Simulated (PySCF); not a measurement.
**C3H7ClOSi: density, localisation and related maps**

```yaml
atoms:
  - { symbol: Cl, position_ang: [3.0695, 0.5965, 0.7367] }
  - { symbol: Si, position_ang: [1.2582, -0.2569, 0.8464] }
  - { symbol: C, position_ang: [-0.2240, 0.9260, 0.6719] }
  - { symbol: C, position_ang: [-1.1382, 0.1064, -0.2404] }
  - { symbol: C, position_ang: [-0.2366, -0.6726, -1.2019] }
  - { symbol: O, position_ang: [0.9328, -1.0807, -0.5239] }
  - { symbol: H, position_ang: [1.2082, -1.1688, 1.9795] }
  - { symbol: H, position_ang: [-0.7293, 1.1921, 1.5958] }
  - { symbol: H, position_ang: [0.0674, 1.8557, 0.1807] }
  - { symbol: H, position_ang: [-1.8464, 0.7240, -0.7924] }
  - { symbol: H, position_ang: [-1.6997, -0.6073, 0.3648] }
  - { symbol: H, position_ang: [0.0635, -0.0455, -2.0481] }
  - { symbol: H, position_ang: [-0.7297, -1.5684, -1.5868] }
```

Geometry: GFN2-xTB.

These are results of wB97X-D/def2-SVPD, SCF density, gas phase in PySCF 2.14.0, not measurements.

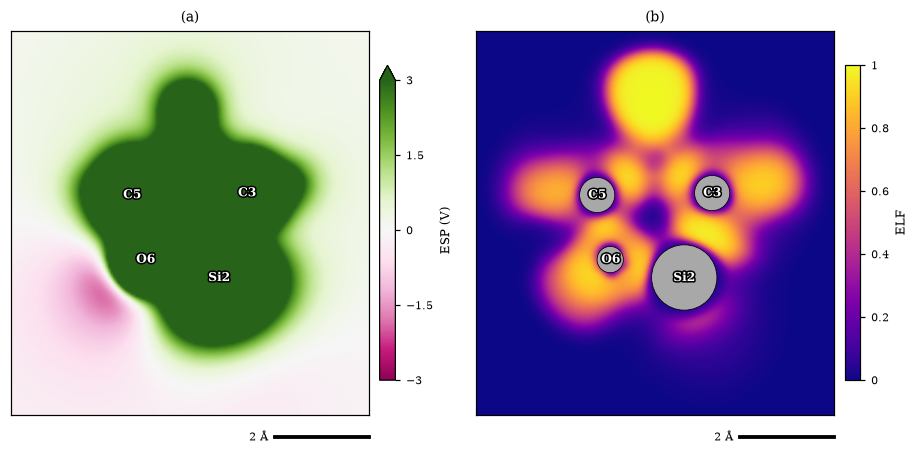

Figure 1. (a) molecular electrostatic potential; (b) electron localisation function on the plane of atoms C3, Si2 and O6. Grey discs cover the atomic cores in the ELF map.

**What do the fields say about this system?**

Atoms in the plane: Si, C and O.
C–O (1.41 Å): the ELF peaks at about 0.90 between the atoms, as expected for a polar covalent bond.
Si–O (1.63 Å): the ELF peaks at about 0.90 between the atoms; a polar covalent bond.
C–Si (1.90 Å): the ELF peaks at about 0.95 between the atoms: a shared electron pair.
The ELF also peaks beside O6, away from the bonds: lone-pair regions.
In this plane, outside the dense part of the molecule, the potential is most negative (−1.9 V) near O6.

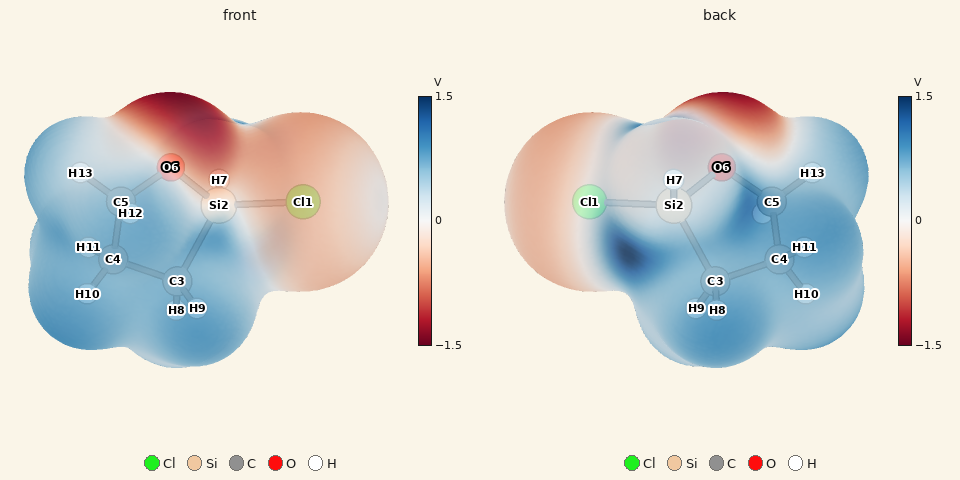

Figure 2. The electrostatic potential painted on the density surface at 0.002 e/bohr³, seen from the front and from behind; the colour scale runs from red (negative) to blue (positive).

**Where is the surface potential most negative and most positive?**

The most negative region (about −1.4 V, or −32 kcal/mol for a unit charge) lies over O6, the most positive (about +1.4 V, or +32 kcal/mol for a unit charge) over Si2. O6 is a likely acceptor of a hydrogen bond.

Timing: the TDDFT wB97X-D/def2-SVPD run behind this (13 atoms in its input) took 36 s on one thread of Arm Neoverse V1, with a peak memory of 0.82 GiB. The host was shared with other jobs, which can slow a run.
